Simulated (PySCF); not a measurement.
**C$_{3}$H$_{7}$FO$_{2}$Si$_{2}$: density, localisation and related maps**

Input file:

```
{"job": {"kind": "nmr", "xc": "PBE0", "basis": "pcSseg-1"}, "charge": 0, "multiplicity": 1}
F     -2.825690     0.642688     1.291874
C     -1.740513     0.540906     0.504522
C     -0.664439     1.298123     0.661477
C      0.441274     0.984162    -0.308966
O      1.567278     0.552272     0.351830
Si     1.938532    -0.954121     0.848773
O     -0.004731     0.035772    -1.236499
Si    -1.472022    -0.635249    -0.953522
H     -0.494586     2.047719     1.414953
H      0.731330     1.884272    -0.876880
H      3.195615    -0.625719     1.502719
H      2.085556    -1.879011    -0.274903
H      0.923893    -1.485428     1.767172
H     -2.318770    -0.365672    -2.106896
H     -1.367140    -2.032723    -0.550014
```

Command:

```sh
OMP_NUM_THREADS=1 python probes_run.py task.json out
```

Geometry: GFN2-xTB.

Computed with PBE0/pcSseg-1, SCF density, gas phase, non-relativistic (PySCF 2.14.0).

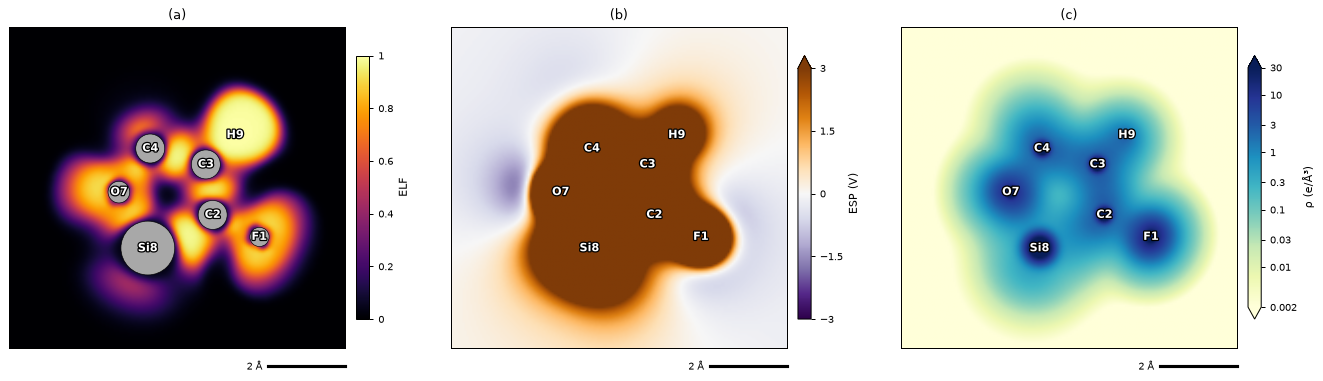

Figure 1. (a) electron localisation function; (b) molecular electrostatic potential; (c) total electron density on the plane of atoms F1, C2 and C3. Grey discs cover the atomic cores in the ELF map.

### What does the map show?

- The section cuts through F, C, O, Si and H sites.
- C–C (1.33 Å): the density is about 2.3 e/Å³ at the midpoint; the ELF peaks at about 0.90 between the atoms; a short, multiple covalent bond.
- C–F (1.34 Å): ρ is about 2.3 e/Å³ halfway, with its minimum of 1.7 e/Å³ about 0.5 Å from C; the ELF peaks at about 0.85 between the atoms, as expected for a polar covalent bond.
- C–O (1.40 Å): ρ is about 2.1 e/Å³ halfway, with its minimum of 1.8 e/Å³ about 0.5 Å from C; the ELF peaks at about 0.90 between the atoms (a polar covalent bond).
- Si–O (1.64 Å): the density is about 1.2 e/Å³ at the midpoint; the ELF peaks at about 0.85 between the atoms; a shared but strongly polarised pair.
- C–Si (1.89 Å): ρ at the midpoint is about 0.93 e/Å³; the ELF peaks at about 0.95 between the atoms, as expected for a shared electron pair.
- The ELF also peaks beside F1 and O7, away from the bonds: lone-pair regions.
- In this plane, outside the dense part of the molecule, the potential is most negative (−1.6 V) near O7.

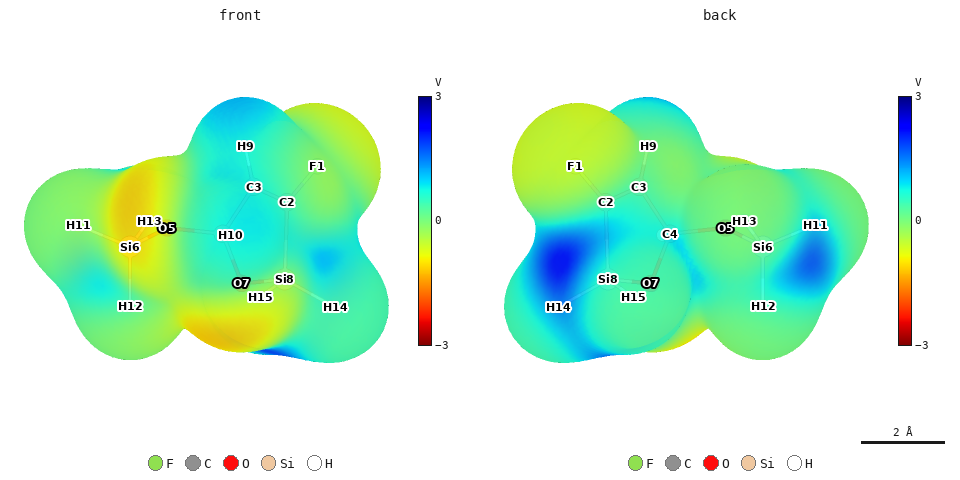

Figure 2. The molecular electrostatic potential painted on the density surface at 0.002 e/bohr³, seen from the front and from behind; red is negative and blue positive.

### Which sites attract a positive test charge, and which a negative one?

A positive charge is drawn to the negative regions and a negative charge to the positive ones. The most negative region (about −1.2 V, or −28 kcal/mol for a unit charge) lies over O5 and O7, the most positive (about +2.1 V, or +48 kcal/mol for a unit charge) over Si8.

Timing: the PBE0/pcSseg-1 NMR shielding run behind this (15 atoms in its input) needed 45 s (wall time) on one thread of Arm Neoverse V1, with a peak memory of 0.82 GiB. The host was shared, so the time is rough.
